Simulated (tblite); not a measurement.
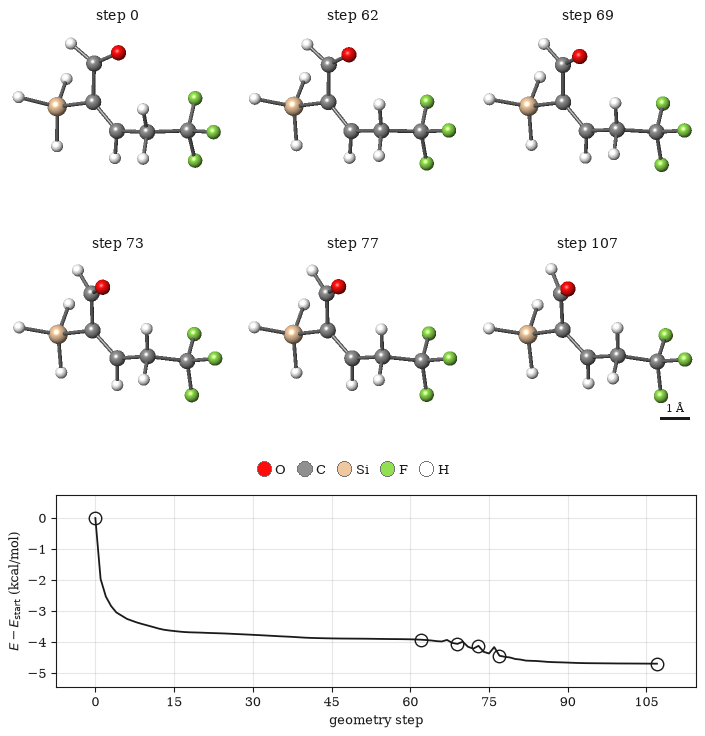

Frames of a relaxation of C5H7F3OSi, marked on the history of the run. Style: ball-and-stick. Shown at a tilt.

Computed with GFN2-xTB geometry optimisation, gas phase in tblite. 

### What happens along the run?

The O atom moves most after the best rigid fit: 0.95 Å. Largest moves by element: O 0.95 Å, F 0.45 Å, H 0.42 Å, C 0.21 Å, Si 0.05 Å. Near-neighbour distances that change, for instance: C–Si 1.841 → 1.899 Å, H–Si 1.501 → 1.463 Å, C–C 1.491 → 1.466 Å, C–C 1.520 → 1.498 Å. Bond angles that change, for instance: H–C–H 105.3° → 108.8°, C–C–C 113.6° → 110.2°, C–C–C 129.6° → 126.2°. Among other motions, groups turn about C–C by about 40°. Over 107 geometry steps the energy falls by 4.69 kcal/mol. The run took 1.4 s on 1 thread of Arm Neoverse N1, with other jobs on the host. From step 0 to 62: the O atom moves most (0.29 Å), energy −3.92 kcal/mol. From step 62 to 69: the O atom moves most (0.20 Å), energy −0.13 kcal/mol. From step 69 to 73: the O atom moves most (0.30 Å), energy −0.06 kcal/mol. From step 73 to 77: the O atom moves most (0.05 Å), energy −0.32 kcal/mol. From step 77 to 107: the O atom moves most (0.23 Å), energy −0.26 kcal/mol.

| step | E − E(0), kcal/mol |
| --- | --- |
| 0 | 0.00 |
| 1 | -1.96 |
| 2 | -2.53 |
| 3 | -2.84 |
| 4 | -3.04 |
| 5 | -3.14 |
| 6 | -3.25 |
| 7 | -3.31 |
| 8 | -3.37 |
| 9 | -3.42 |
| 10 | -3.46 |
| 15 | -3.64 |
| 20 | -3.69 |
| 25 | -3.72 |
| 30 | -3.76 |
| 36 | -3.82 |
| 41 | -3.86 |
| 46 | -3.88 |
| 51 | -3.89 |
| 56 | -3.90 |
| 61 | -3.91 |
| 66 | -3.98 |
| 71 | -4.15 |
| 76 | -4.16 |
| 81 | -4.56 |
| 87 | -4.64 |
| 92 | -4.67 |
| 97 | -4.68 |
| 102 | -4.69 |
| 107 | -4.69 |
